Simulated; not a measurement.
# Transmission over the surface Brillouin zone: Σ3(111) grain boundary in bcc Nb with W (substitutional)

Electrons pass Σ3(111) grain boundary in bcc Nb with W (substitutional) along the stacking direction (PBE). Each point is one wave vector in the plane, which is kept on the way through; one spin is counted, at the Fermi level. The mesh has 16 × 16 points. Spin–orbit coupling is left out. The cell repeats in the plane, so there is one such atom to every 19 Å².

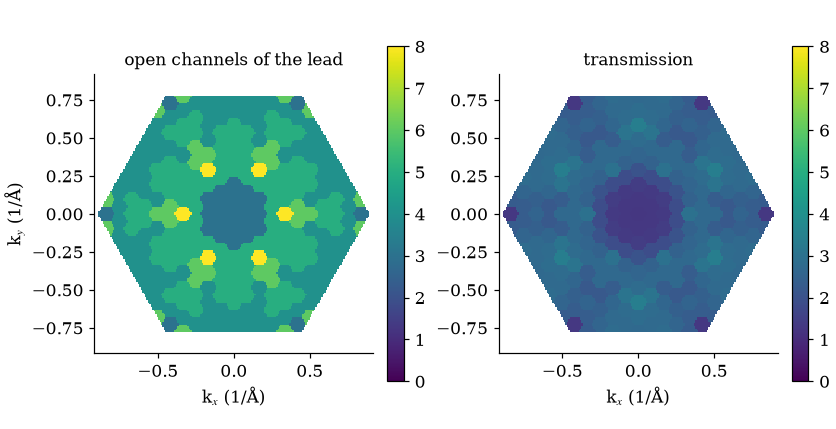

Averaged over the zone the lead offers 4.58 channels a cell and 2.5 pass, 54 %.

Unless a measurement is named, the values are calculated.

The run (SCF and transmission, PBE, Nb43W, 44 atoms, k-mesh 6×6×1, cutoff 420 eV) took 2.4 min on 4 threads of Intel Xeon Platinum 8559C (Emerald Rapids), shared host.
